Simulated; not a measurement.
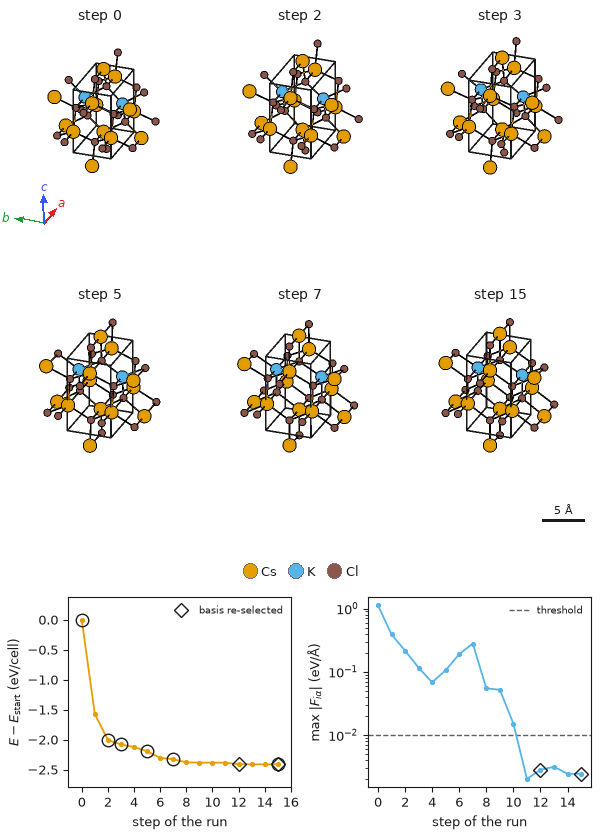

Frames of a relaxation of solid Cs3KCl4 (built on the Al3GaN4-6 type type), marked on the history of the run. A ball-and-stick model of the cell of the calculation, seen from a free direction.

These are results of DFT, PBEsol, plane waves, PAW, not measurements. Set-up: plane-wave cutoff 420 eV; k-point mesh 4 × 4 × 4; occupations fermi dirac; smearing width 0.03 eV; no spin polarisation; cell and atoms relaxed; force threshold 0.01 eV/Å; at most 120 steps.

Q: Describe the path.

A: The atom that moves furthest relative to the cell is a Cl atom (0.52 Å along [−2 0 −1]). By element the largest moves are Cl 0.52 Å, Cs 0.41 Å, K 0.41 Å. The volume changes by +21.8 %, with a 7.769 → 6.733 Å (−13.3 %), b 4.820 → 5.663 Å (+17.5 %), c 8.345 → 9.981 Å (+19.6 %). Some distances before and after: Cl–Cs 4.857 → 3.371 Å, Cl–Cs 4.837 → 3.369 Å, Cl–K 4.742 → 3.368 Å, Cl–Cs 2.891 → 3.500 Å. New near contacts form, among them: Cl–Cs (4.84 → 3.37 Å), Cl–Cs (4.86 → 3.37 Å), Cl–K (4.74 → 3.37 Å). Bond angles that change, for instance: Cs–Cl–Cs 110.8° → 86.9°, Cs–Cl–Cs 109.7° → 88.7°, Cl–Cs–Cl 107.9° → 87.7°. The space group (tolerance 0.01 Å) goes from Pm (No. 6) to Pmm2 (No. 25). The energy falls by 2.410 eV per cell of the calculation in 13 accepted moves (15 points after the start). Largest force component: 1.1 eV/Å at the start, 0.0024 eV/Å at the end. The pressure goes from 6.76 to 0.00 GPa. At 2 points the geometry stayed and the basis and grid were re-selected for the new cell (energy shift of 25.7 meV per cell of the calculation at most each time). Cost: 2.3 min on 4 threads of Arm Neoverse V1, on a shared host, peak memory 0.84 GiB. Energy changes below include the shifts from bases selected anew. From step 0 to 2: a Cl atom moves most (0.23 Å), volume +26.8 %, energy −2.002 eV per cell of the calculation. From step 2 to 3: a Cl atom moves most (0.19 Å), volume +6.0 %, energy −76.6 meV per cell of the calculation. From step 3 to 5: a Cl atom moves most (0.19 Å), volume −5.8 %, energy −0.115 eV per cell of the calculation. From step 5 to 7: Cs and Cl atoms move most (0.19 Å), volume −5.2 %, energy −0.132 eV per cell of the calculation. From step 7 to 15: a Cl atom moves most (0.28 Å), volume +1.4 %, energy −84.9 meV per cell of the calculation.

| step | E − E(0), meV/atom | largest force component, eV/Å | pressure, GPa | volume, Å³/atom | note |
| --- | --- | --- | --- | --- | --- |
| 0 | 0.00 | 1.1202 | 6.76 | 39.060 |  |
| 1 | -196.43 | 0.3905 | 2.60 | 44.412 |  |
| 2 | -250.30 | 0.2159 | 0.66 | 49.542 |  |
| 3 | -259.88 | 0.1164 | -0.23 | 52.537 |  |
| 4 | -265.10 | 0.0682 | -0.02 | 50.683 |  |
| 5 | -274.25 | 0.1060 | -0.03 | 49.501 |  |
| 6 | -287.56 | 0.1900 | -0.07 | 48.360 |  |
| 7 | -290.70 | 0.2800 | 0.23 | 46.922 |  |
| 8 | -297.13 | 0.0549 | 0.02 | 47.136 |  |
| 9 | -297.68 | 0.0520 | 0.00 | 47.203 |  |
| 10 | -297.85 | 0.0152 | 0.00 | 47.137 |  |
| 11 | -297.87 | 0.0020 | 0.00 | 47.144 |  |
| 12 | -301.08 | 0.0028 | 0.10 | 47.144 | same geometry, new basis |
| 13 | -301.27 | 0.0032 | 0.04 | 47.410 |  |
| 14 | -301.30 | 0.0024 | 0.00 | 47.575 |  |
| 15 | -301.31 | 0.0024 | 0.00 | 47.575 | same geometry, new basis |
